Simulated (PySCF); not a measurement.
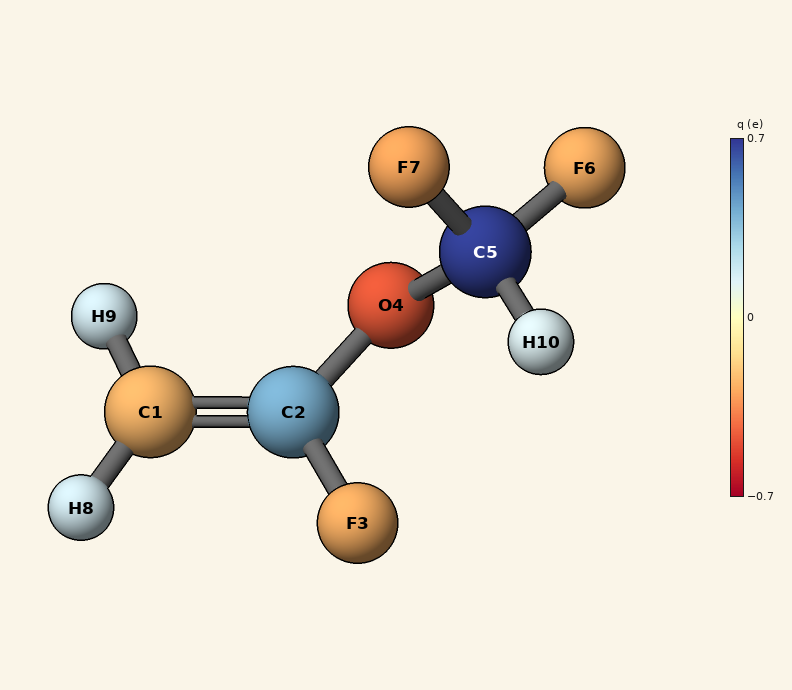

Atoms are coloured by their Mulliken charges. The geometry was computed by an optimisation with PBE0-D3(BJ)/def2-SVP. No frequency run is at hand to confirm it as a minimum. Properties computed with PBE0/pcSseg-1 in dimethylsulfoxide (IEF-PCM) (PySCF 2.14.0).

List the Mulliken charges.

```csv
atom,value (e)
C1,−0.25
C2,0.39
F3,−0.27
O4,−0.46
C5,0.67
F6,−0.27
F7,−0.29
H8,0.16
H9,0.16
H10,0.13
```

Mulliken values depend strongly on the basis set and can even reverse the polarity of a bond.

Timing: the PBE0/pcSseg-1 NMR shielding run behind this (10 atoms in its input) took 16 s of wall time on one thread (processor not recorded).
